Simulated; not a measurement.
# Si on Al(100): change of the work function

How does Si on the hollow site change the work function of Al(100) as the layer fills?

Method: plane-wave DFT, LDA, built-in PAW.

**1. Set-up**

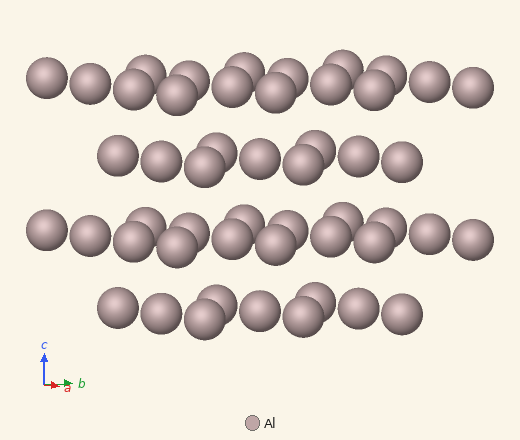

The cell as given, from the side, with the c axis up (aluminium light grey). 3×3×1 cells are drawn. Some periodic images of atoms are drawn too.

The cell holds 4 atoms: 4 Al. Cell: a = 2.864 Å, b = 2.864 Å, c = 24.075 Å, α = 90.0°, β = 90.0°, γ = 90.0°. Vacuum lies along c.

**2. The clean slab**

The bare slab comes first, as the zero from which every change is counted. The two lowest layers are held at bulk places and the upper ones relax. The dipole correction removes the false field that a one-sided slab makes across the periodic vacuum, so each face gets a flat vacuum level of its own.

Input file input.yaml:

```yaml
crystal:
  lattice:
    - [2.8637824638, 0.0, 0.0]
    - [0.0, 2.8637824638, 0.0]
    - [0.0, 0.0, 24.075]
  atoms:
    - { symbol: Al, position: [0.5, 0.5, 0.3738317757] }
    - { symbol: Al, position: [0.0, 0.0, 0.4579439252] }
    - { symbol: Al, position: [0.5, 0.5, 0.5420560748] }
    - { symbol: Al, position: [0.0, 0.0, 0.6261682243] }
kpoints:
  mp_grid: { grid: [10, 10, 1] }
hamiltonian:
  xc: lda
scf:
  occupations: { method: fermi_dirac, width: 0.1 }
  convergence: { dr2_threshold: 1.0e-08 }
efield:
  axis: 3
  dipole_correction: true
  ramp_position: 0.97
  ramp_width: 0.06
relax:
  f_tol: 0.02
  max_steps: 60
  constraints: [{ sites: [0, 1] }]
output:
  write_potential: true
  write_density: true
  volumetric_format: npy
```

Command:

```bash
$ dft run input.yaml --threads 4 --pin off --max-ram 6144MiB --backend cpu --events-out ev --progress --plain --runs-dir out
```

Numbers of over 12 decimals in the logs are rounded to 6 here.

The log of the run:

```text
Engine: dft, aarch64-unknown-linux-gnu
Pseudopotentials: kind: paw
Pseudopotential: Al, paw, valence charge 3, recommended cutoff 420 eV (normal), Al.paw
Functional definition: SPW92
  exchange = slater_x
  correlation = pw_c
Crystal: 4 atoms, lattice volume = 197.445 Å³
Basis set: ecut = 420 eV, 3877 PW (Γ)
Bands: 10, of which v1, the nominal top of the filled ones, is band 6 counted from 1 (5 counted from 0)
Symmetry: 8 space group operations
k-points: 21 of 100
Non-local potential: Al, projectors of the file, l = 0: 2, l = 1: 2, l = 2: 1
PAW form: soft (Blöchl's): semilocal exchange-correlation on the pseudo side does not see the compensation charge
PAW frozen core: Al, regenerated for the run's functional, and the local potential with it (the file was generated under x = pbe(κ = 0.804, μ = 0.219515), c = pbe(β = 0.066725))
PAW one-centre angular grid: Al, 110 points (default); XC on 64 Gauss nodes
Initial density: superposition of atomic densities (neutral atoms: chi_scale 0, normalization atom), corrected by the library's trained network
Initial wavefunctions: pseudopotential atomic-orbital guess
Functional: x = slater, c = lda
SCF iter   1: F=—  HF=-2050.324683 eV  |F-HF|=—  |Δ(HF+E_count)|=         —  Δρ=2.12e-3  dr2=1.22e-2  ethr=1.77e-3  p=0.000 e·Å  D=4.85e-14 V/Å  ΔV_dip=-0.00 eV  dr2_dipole=1.69e-8  V_vac-E_F(+/−)=4.39/4.39 eV  ⟨swp⟩=8.0  Hψ=1861  notcnv=0
efield: sawtooth ramp at fractional position 0.9700 (set: `efield.ramp_position`, or a place that a band, a saddle search or an elastic batch's reference lends), width 0.0600; the density the first Hamiltonian is built on has a dipole p = 0.000 e·Å; the dipole correction subtracts the counter field D = 4.85e-14 V/Å, which shifts the + side's vacuum level by -0.00 eV against the − side's; the planar-averaged density in the ramp window peaks in size at 7.4e-6 e/Å³
preconditioner: auto → LDOS  [metal: Δε(μ)=0.079 eV  Ē_g=6.190 eV  σ=0.100 eV  W_gap=0.19  n_scr=12 (ndim 8)  ℏωp=9.2 eV  f_vac=0.539  D(μ)=2.29/eV (n_scr^D=10)  β→1.0]
SCF iter   2: F=—  HF=-2050.321383 eV  |F-HF|=—  |Δ(HF+E_count)|=   3.30e-3  Δρ=5.23e-4  dr2=6.59e-4  ethr=1.01e-4  p=0.000 e·Å  D=2.45e-5 V/Å  ΔV_dip=-0.00 eV  dr2_dipole=2.43e-8  V_vac-E_F(+/−)=4.50/4.50 eV  ⟨swp⟩=2.4  Hψ=517  notcnv=0
SCF iter   3: F=—  HF=-2050.321613 eV  |F-HF|=—  |Δ(HF+E_count)|=   2.31e-4  Δρ=1.70e-4  dr2=2.01e-4  ethr=5.49e-6  p=0.000 e·Å  D=2.95e-6 V/Å  ΔV_dip=-0.00 eV  dr2_dipole=8.50e-10  V_vac-E_F(+/−)=4.51/4.51 eV  ⟨swp⟩=2.3  Hψ=357  notcnv=0
SCF iter   4: F=—  HF=-2050.321595 eV  |F-HF|=—  |Δ(HF+E_count)|=   1.83e-5  Δρ=4.08e-5  dr2=8.43e-6  ethr=1.68e-6  p=0.000 e·Å  D=2.47e-7 V/Å  ΔV_dip=-0.00 eV  dr2_dipole=1.15e-10  V_vac-E_F(+/−)=4.50/4.50 eV  ⟨swp⟩=2.1  Hψ=327  notcnv=0
SCF iter   5: F=—  HF=-2050.321595 eV  |F-HF|=—  |Δ(HF+E_count)|=   5.64e-8  Δρ=9.42e-6  dr2=5.25e-7  ethr=7.02e-8  p=-0.000 e·Å  D=-1.29e-7 V/Å  ΔV_dip=0.00 eV  dr2_dipole=4.07e-12  V_vac-E_F(+/−)=4.50/4.50 eV  ⟨swp⟩=2.4  Hψ=345  notcnv=0
SCF iter   6: F=-2050.321595 eV  HF=-2050.321595 eV  |F-HF|=1.11e-8  |Δ(HF+E_count)|=   9.60e-8  Δρ=1.69e-6  dr2=9.88e-9  ethr=8.33e-11  p=-0.000 e·Å  D=-1.83e-7 V/Å  ΔV_dip=0.00 eV  dr2_dipole=2.02e-15  V_vac-E_F(+/−)=4.50/4.50 eV  ⟨swp⟩=8.7  Hψ=1666  notcnv=0
SCF 1 converged in 6 iterations: F = -2050.321595 eV  dr2 = 9.88e-9
  greatest PAW one-centre occupation: 0.488 electrons in one spin orbital (limit 2), on the Al atom at site 3 (counted from 0), in its partial waves of l = 0
relax step   1: F+E_penalty+E_count = -2050.32159524 eV  Δ(F+E_penalty+E_count) = +0.000e0 eV  max|allowed force component| = 1.003e-1 eV/Å  Δτ_max = 0.0000 Å  (6 SCF iters, accepted)
Initial density: handed on by an earlier stage of this run
Initial wavefunctions: those handed on with the density
iter 1 solved again at ethr=1.45e-4 eV; its pass at ethr=3.10e-3 eV (dr2=1.74e-2 eV) is discarded
SCF iter   1: F=—  HF=-2050.325701 eV  |F-HF|=—  |Δ(HF+E_count)|=         —  Δρ=9.12e-4  dr2=1.74e-2  ethr=1.45e-4  p=-0.000 e·Å  D=-1.86e-7 V/Å  ΔV_dip=0.00 eV  dr2_dipole=2.37e-3  V_vac-E_F(+/−)=4.49/4.49 eV  ⟨swp⟩=1.4  Hψ=1287  notcnv=0
efield: sawtooth ramp at fractional position 0.9700 (set: `efield.ramp_position`, or a place that a band, a saddle search or an elastic batch's reference lends), width 0.0600; the density the first Hamiltonian is built on has a dipole p = -0.000 e·Å; the dipole correction subtracts the counter field D = -1.86e-7 V/Å, which shifts the + side's vacuum level by +0.00 eV against the − side's; the planar-averaged density in the ramp window peaks in size at 9.6e-8 e/Å³
preconditioner: auto → LDOS  [metal: Δε(μ)=0.132 eV  Ē_g=6.150 eV  σ=0.100 eV  W_gap=0.29  n_scr=12 (ndim 8)  ℏωp=9.2 eV  f_vac=0.534  D(μ)=2.19/eV (n_scr^D=10)  β→1.0]
SCF iter   2: F=—  HF=-2050.323845 eV  |F-HF|=—  |Δ(HF+E_count)|=   1.86e-3  Δρ=2.67e-4  dr2=1.47e-3  ethr=1.45e-4  p=-0.000 e·Å  D=-1.16e-4 V/Å  ΔV_dip=0.00 eV  dr2_dipole=3.85e-4  V_vac-E_F(+/−)=4.50/4.49 eV  ⟨swp⟩=2.0  Hψ=274  notcnv=0
SCF iter   3: F=—  HF=-2050.323790 eV  |F-HF|=—  |Δ(HF+E_count)|=   5.44e-5  Δρ=8.39e-5  dr2=4.08e-5  ethr=1.22e-5  p=0.000 e·Å  D=8.46e-6 V/Å  ΔV_dip=-0.00 eV  dr2_dipole=5.66e-6  V_vac-E_F(+/−)=4.49/4.49 eV  ⟨swp⟩=1.9  Hψ=299  notcnv=0
SCF iter   4: F=—  HF=-2050.323801 eV  |F-HF|=—  |Δ(HF+E_count)|=   1.09e-5  Δρ=2.28e-5  dr2=5.05e-6  ethr=3.40e-7  p=-0.000 e·Å  D=-1.34e-5 V/Å  ΔV_dip=0.00 eV  dr2_dipole=2.12e-7  V_vac-E_F(+/−)=4.49/4.49 eV  ⟨swp⟩=2.5  Hψ=355  notcnv=0
SCF iter   5: F=—  HF=-2050.323800 eV  |F-HF|=—  |Δ(HF+E_count)|=   6.45e-7  Δρ=5.22e-6  dr2=6.76e-7  ethr=4.21e-8  p=0.000 e·Å  D=2.15e-5 V/Å  ΔV_dip=-0.00 eV  dr2_dipole=9.46e-8  V_vac-E_F(+/−)=4.49/4.49 eV  ⟨swp⟩=2.2  Hψ=331  notcnv=0
SCF iter   6: F=—  HF=-2050.323800 eV  |F-HF|=—  |Δ(HF+E_count)|=   4.88e-8  Δρ=1.32e-6  dr2=3.14e-8  ethr=5.63e-9  p=0.000 e·Å  D=3.44e-5 V/Å  ΔV_dip=-0.00 eV  dr2_dipole=1.16e-8  V_vac-E_F(+/−)=4.49/4.49 eV  ⟨swp⟩=1.8  Hψ=265  notcnv=0
SCF iter   7: F=-2050.323800 eV  HF=-2050.323800 eV  |F-HF|=3.10e-10  |Δ(HF+E_count)|=   9.82e-9  Δρ=2.53e-7  dr2=5.10e-10  ethr=8.33e-11  p=0.000 e·Å  D=3.60e-5 V/Å  ΔV_dip=-0.00 eV  dr2_dipole=9.18e-11  V_vac-E_F(+/−)=4.49/4.49 eV  ⟨swp⟩=9.1  Hψ=1395  notcnv=0
SCF 2 converged in 7 iterations: F = -2050.323800 eV  dr2 = 5.10e-10
relax step   2: F+E_penalty+E_count = -2050.32380041 eV  Δ(F+E_penalty+E_count) = -2.205e-3 eV  max|allowed force component| = 2.091e-2 eV/Å  Δτ_max = 0.0554 Å  (7 SCF iters, accepted)
SCF iter   1: F=—  HF=-2050.324054 eV  |F-HF|=—  |Δ(HF+E_count)|=         —  Δρ=2.04e-4  dr2=8.54e-4  ethr=7.91e-5  p=0.000 e·Å  D=3.60e-5 V/Å  ΔV_dip=-0.00 eV  dr2_dipole=1.26e-4  V_vac-E_F(+/−)=4.49/4.49 eV  ⟨swp⟩=2.1  Hψ=747  notcnv=0
efield: sawtooth ramp at fractional position 0.9700 (set: `efield.ramp_position`, or a place that a band, a saddle search or an elastic batch's reference lends), width 0.0600; the density the first Hamiltonian is built on has a dipole p = 0.000 e·Å; the dipole correction subtracts the counter field D = 3.60e-5 V/Å, which shifts the + side's vacuum level by -0.00 eV against the − side's; the planar-averaged density in the ramp window peaks in size at 2.0e-7 e/Å³
preconditioner: auto → LDOS  [metal: Δε(μ)=0.064 eV  Ē_g=6.165 eV  σ=0.100 eV  W_gap=0.16  n_scr=12 (ndim 8)  ℏωp=9.2 eV  f_vac=0.535  D(μ)=2.24/eV (n_scr^D=10)  β→1.0]
SCF iter   2: F=—  HF=-2050.323958 eV  |F-HF|=—  |Δ(HF+E_count)|=   9.60e-5  Δρ=5.97e-5  dr2=6.58e-5  ethr=7.11e-6  p=0.000 e·Å  D=7.91e-5 V/Å  ΔV_dip=-0.00 eV  dr2_dipole=1.56e-5  V_vac-E_F(+/−)=4.49/4.49 eV  ⟨swp⟩=1.8  Hψ=427  notcnv=0
SCF iter   3: F=—  HF=-2050.323954 eV  |F-HF|=—  |Δ(HF+E_count)|=   3.80e-6  Δρ=1.91e-5  dr2=2.74e-6  ethr=5.48e-7  p=0.000 e·Å  D=2.41e-6 V/Å  ΔV_dip=-0.00 eV  dr2_dipole=2.95e-7  V_vac-E_F(+/−)=4.49/4.49 eV  ⟨swp⟩=1.8  Hψ=302  notcnv=0
SCF iter   4: F=—  HF=-2050.323956 eV  |F-HF|=—  |Δ(HF+E_count)|=   1.27e-6  Δρ=3.26e-6  dr2=8.99e-8  ethr=2.28e-8  p=0.000 e·Å  D=1.68e-5 V/Å  ΔV_dip=-0.00 eV  dr2_dipole=3.03e-9  V_vac-E_F(+/−)=4.49/4.49 eV  ⟨swp⟩=2.2  Hψ=340  notcnv=0
SCF iter   5: F=—  HF=-2050.323956 eV  |F-HF|=—  |Δ(HF+E_count)|=   1.95e-8  Δρ=8.09e-7  dr2=1.10e-8  ethr=8.33e-11  p=0.000 e·Å  D=1.50e-5 V/Å  ΔV_dip=-0.00 eV  dr2_dipole=1.80e-9  V_vac-E_F(+/−)=4.49/4.49 eV  ⟨swp⟩=10.0  Hψ=1493  notcnv=0
SCF iter   6: F=-2050.323956 eV  HF=-2050.323956 eV  |F-HF|=4.83e-10  |Δ(HF+E_count)|=   3.02e-9  Δρ=2.28e-7  dr2=7.67e-10  ethr=8.33e-11  p=0.000 e·Å  D=1.49e-5 V/Å  ΔV_dip=-0.00 eV  dr2_dipole=1.95e-10  V_vac-E_F(+/−)=4.49/4.49 eV  ⟨swp⟩=8.0  Hψ=1232  notcnv=0
SCF 3 converged in 6 iterations: F = -2050.323956 eV  dr2 = 7.67e-10
relax step   3: F+E_penalty+E_count = -2050.32395576 eV  Δ(F+E_penalty+E_count) = -1.554e-4 eV  max|allowed force component| = 2.589e-3 eV/Å  Δτ_max = 0.0135 Å  (6 SCF iters, accepted)
NSCF: frozen V_eff on 21 k-points
the search or the solves at the SCF's close seem to have found levels that the self-consistency loop had missed (the run counts 1). By its estimate they hold under 1e-12 electrons; where the run keeps them, the occupations were computed again with them
WARN: The output density's exchange-correlation potential varies sharply where the density is thin. Do not read a vacuum level from v_tot or v_xc, or from such a field of the output density. On a cell that repeats whose density bears no net charge and no dipole along the vacuum's axis use v_es (v_loc + v_h of the components); under efield.dipole_correction with no amplitude use v_es + v_field, which holds any externa [...]
SCF converged after 6 iterations
Free energy (F): -2050.323956 eV
Harris-Foulkes:  -2050.323956 eV  (|F-HF|=4.83e-10)
Internal energy: -2050.251518 eV  (E = F + TS)
E sigma→0 (E₀):  -2050.287737 eV
Entropy (-TS):   -0.072437 eV (-18.109 meV/atom)
Fermi energy:    -0.334433 eV
Dipole field:    D = 0.000034 V/Å  (p = 0.000037 e·Å, saw-weighted, corrected)
Work function:   Φ+ = 4.4898 eV   Φ− = 4.4906 eV
Levels:          The Fermi level and band energies are counted from a zero that moves with the ramp; work functions are not
--- Per-component energies (eV) ---
  E_band       = -52.449120
  E_kinetic    = 85.882058
  E_local      = -2744.695573  (includes V_loc(G=0)·N_el)
  E_nonlocal   = 44.398260
  E_hartree    = 1345.267580
  E_xc         = -154.038331
  E_vxc        = -112.894615  (∫ρ·V_xc dr)
  E_paw        = -1772.672843  (= ΣΔE_a)
  E_vpaw       = -15.674268  (= ΣTr[D̂ρ^β])
  E_aug_tail   = -0.000015  (compensation charges beyond the density's cutoff)
  E_efield     = 0.000000  (sawtooth field / dipole correction)
  E_vefield    = -0.000008  (∫n·V_field dr)
  E_ewald      = 1145.384480
  E_core_change = 0.222866  (= ΣΔE_core)
  E_smearing   = -0.072437  (= −TS)
  E_closure    = 0.000000  (closes the sum)
  Σ components = -2050.323956   (vs F -2050.323956, Δ=0.00e0)
--- Forces (eV/Å), atoms counted from 1 ---
  atom   1  Al    -0.00000000     0.00000000    -0.00428679
  atom   2  Al    -0.00000000     0.00000000     0.00112371
  atom   3  Al    -0.00000000     0.00000000     0.00258947
  atom   4  Al     0.00000000     0.00000000     0.00052696
  max |Σ_I F_I| component: 4.67e-5 eV/Å
--- Band table (eV; the first three rows and the last of 21) ---
  k-point 0: bands = ["-10.8948", "-9.5510", "-7.3852", "-4.6116", "-2.2772", "1.0739", "3.1351", "4.1154", "4.3319", "5.3954"]
  k-point 1: bands = ["-10.7154", "-9.3730", "-7.2091", "-4.4364", "-2.1105", "1.2368", "2.8673", "3.3067", "4.0833", "4.2956"]
  k-point 2: bands = ["-10.1785", "-8.8404", "-6.6824", "-3.9131", "-1.6135", "0.1226", "1.3941", "1.7719", "3.4784", "3.8528"]
  k-point 20: bands = ["-2.7522", "-2.7522", "-1.5199", "-1.5199", "-1.4787", "-1.4776", "-0.0990", "-0.0981", "0.5185", "0.5185"]
--- Relaxed structure (3 steps of the walk, 3 accepted, 0 SCFs on fresh bases) ---
  F+E_penalty+E_count = -2050.32395576 eV   max|allowed force component| = 2.589e-3 eV/Å
  atoms:
    - { symbol: Al, position: [0.5, 0.5, 0.373832] }
    - { symbol: Al, position: [0.0, 0.0, 0.457944] }
    - { symbol: Al, position: [0.5, 0.5, 0.543747] }
    - { symbol: Al, position: [0, 0.0, 0.627910] }
```

It took 2.8 s on 4 threads of Arm Neoverse V2, shared host; peak memory 0.37 GiB.

The steps of the relaxation:

| step | energy less that of the first step (eV) | largest force component (eV/Å) |
| --- | --- | --- |
| 1 | 0.0000 | 0.1003 |
| 2 | -0.0022 | 0.0209 |
| 3 | -0.0024 | 0.0026 |

Forces are held to the 8 operations that the run works with; a distortion that breaks them can't arise in this run.

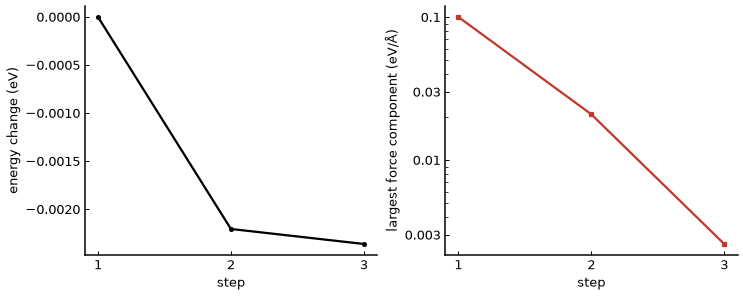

Energy and largest force along the relaxation.

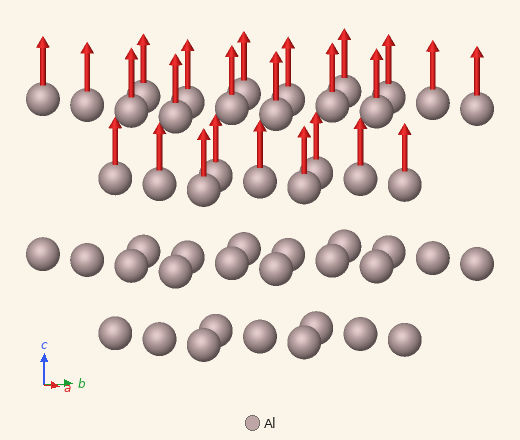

Displacements in the relaxation, exaggerated; the longest in the cell stands for 0.04 Å. 3×3×1 cells are drawn. Some periodic images of atoms are drawn too.

The atoms that moved most (Å):

| atom | dx | dy | dz | length |
| --- | --- | --- | --- | --- |
| Al4 | 0.000 | 0.000 | 0.042 | 0.042 |
| Al3 | 0.000 | 0.000 | 0.041 | 0.041 |

The relaxed structure:

```xyz
4
Lattice="2.8638 0.0000 0.0000 0.0000 2.8638 0.0000 0.0000 0.0000 24.0750" Properties=species:S:1:pos:R:3
Al    1.4319    1.4319    9.0000
Al    0.0000    0.0000   11.0250
Al    1.4319    1.4319   13.0907
Al    0.0000    0.0000   15.1169
```

This step gave:

| Property | Result |
| --- | --- |
| energy at zero smearing | -2050.2877 eV |
| work function, upper face | 4.490 eV |
| dipole along the normal | 3.69e-5 e·Å |

Running mean over 2.025 Å of the planar mean; the ramp of the sawtooth is left out. Table of electron's electrostatic potential energy less the Fermi level by z:

| z (Å) | electron's electrostatic potential energy less the Fermi level (eV) |
| --- | --- |
| 4 | 4.49 |
| 6 | 4.42 |
| 8 | -0.374 |
| 10 | -4.50 |
| 12 | -4.43 |
| 14 | -4.51 |
| 16 | -0.947 |
| 18 | 4.40 |
| 20 | 4.49 |

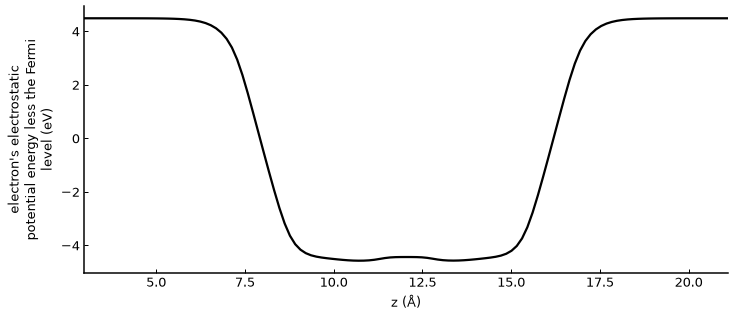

Electron's electrostatic potential energy less the Fermi level, plotted against z.

The relaxation took 3 steps and lowered the energy by 0.0024 eV; the largest force on the free atoms ends at 0.0026 eV/Å.

The work function of the upper face is 4.49 eV.

[end of part 1 of 6]

[Logs are printed without paths, hosts, clocks, repeated set-up lines and the standing remarks that a program may print on its own settings, such as how far it seeks lower states.]

[Hosts, paths, dates, database ids (printed as entryN), source tags and the programs' standing remarks are cut or masked in the printed files.]

[Maps of the electrostatic potential energy from the program leave out the sawtooth potential of an applied field or a dipole correction, so their vacuum need not be flat; planar profiles and work functions include it.]
